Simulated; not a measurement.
H6O2Si2···SiH4

Input file:

```
crystal:
  periodic: [false, false, false]
  atoms:
    - { symbol: Si, position_ang: [-0.189657, -0.218084, -0.079482] }
    - { symbol: O, position_ang: [-0.518501, -0.525531, 1.52763] }
    - { symbol: H, position_ang: [-0.657967, 0.223189, 2.114313] }
    - { symbol: O, position_ang: [1.424104, 0.062781, -0.393244] }
    - { symbol: H, position_ang: [2.024784, -0.666744, -0.192226] }
    - { symbol: Si, position_ang: [-1.392719, 1.591227, -0.954446] }
    - { symbol: H, position_ang: [-2.76229, 1.127427, -1.314079] }
    - { symbol: H, position_ang: [-1.536384, 2.700229, 0.028795] }
    - { symbol: H, position_ang: [-0.740271, 2.119426, -2.181384] }
    - { symbol: H, position_ang: [-0.562528, -1.496491, -0.736206] }
    - { symbol: Si, position_ang: [1.731347, 2.229999, 1.369999] }
    - { symbol: H, position_ang: [3.004482, 1.475067, 1.418403] }
    - { symbol: H, position_ang: [1.477508, 2.804536, 0.030087] }
    - { symbol: H, position_ang: [1.827916, 3.358656, 2.339956] }
    - { symbol: H, position_ang: [0.614077, 1.375413, 1.796084] }
basis:
  gaussian: { orbitals: "6-31G*" }
hamiltonian:
  xc: r2scanh
  dispersion: d4
relax:
  f_tol: 0.03
  max_steps: 50
output:
  orbitals: {}
```

Run with:

```sh
dft run input.yaml --threads 4 --pin off --max-ram 5120MiB --backend cpu --events-out ev --progress --plain --runs-dir out
```

The fields are those of the run's last geometry, not of the input's.

The calculation used an electronic-structure code, RKS r2SCANh-D4/6-31G*.

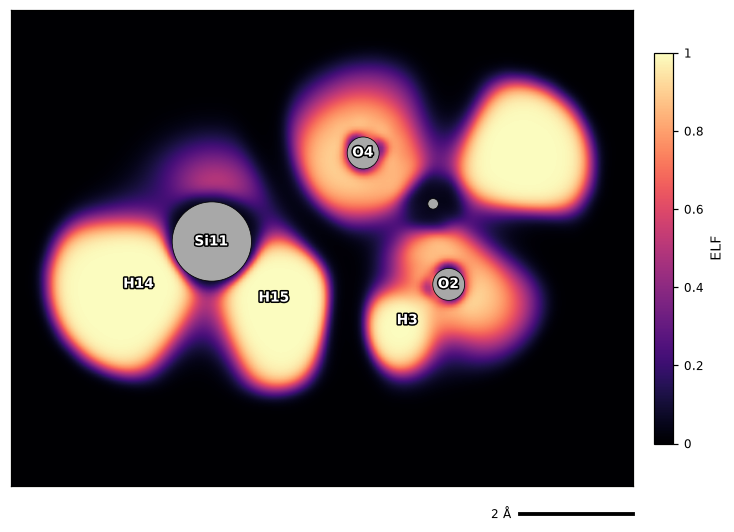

Figure 1. ELF on the plane of atoms H14, Si11 and H15. Grey discs cover the atomic cores.

Describe what can be read from this map.

Answer. The plane passes through O, H and Si nuclei. Si11···O4 (3.09 Å): the ELF dips to about 0.05 between them. O–H (0.97 Å): the ELF climbs to about 1 towards the hydrogen, as it does in any bond to H: a covalent bond by its length. Si–H (1.49 Å): the ELF climbs to about 1 towards the hydrogen. The ELF also peaks beside O2 and O4, away from the bonds: lone-pair regions.

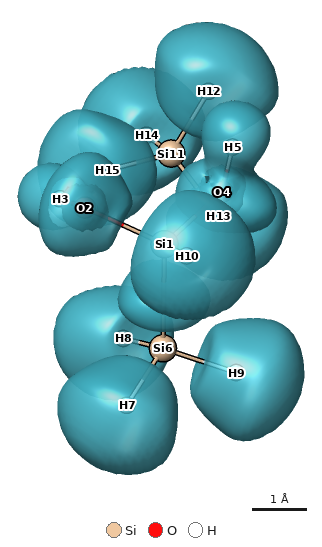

Figure 2. Isosurface of the ELF at 0.75 (cyan), seen at an oblique angle. Core shells and regions of very low density are left out.

Where are the electrons localised?

Answer. The surface consists of one region between bonded Si–Si atoms (shared pairs), eight regions around hydrogen nuclei and two joined regions spread over several atoms (H, O), in which their bonds and any lone pairs are merged. Profiles from the grid: Si–O (1.66 Å): the ELF peaks at about 0.85 between the atoms; a shared but strongly polarised pair.

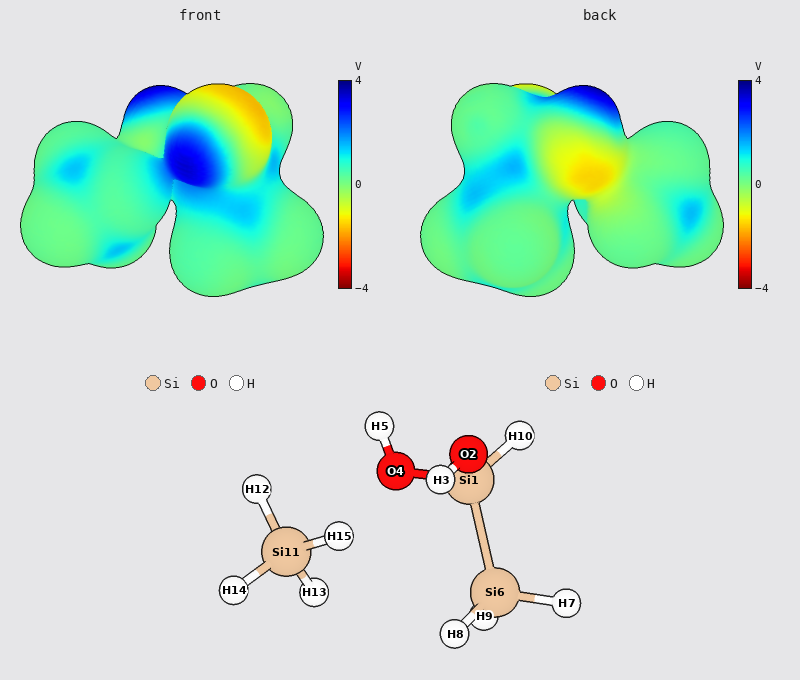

Figure 3. The electrostatic potential painted on the density surface at 0.004 e/bohr³, seen from the front and from behind; the colour scale runs from red (negative) to blue (positive). The bare structure is drawn below in the same view.

Where is the surface potential most negative and most positive?

Answer. The most negative region (about −1.6 V) lies over O2, the most positive (about +3.4 V) over H3 and H5. O2 is a likely acceptor of a hydrogen bond.

Run time: the r2SCANh-D4/6-31G* relaxation behind this (15 atoms in its input) needed 16 s of wall time on 4 threads of Intel Xeon 6975P-C (Granite Rapids), with a peak memory of 0.31 GiB. The host was shared, so the time is rough. The program was a development build.
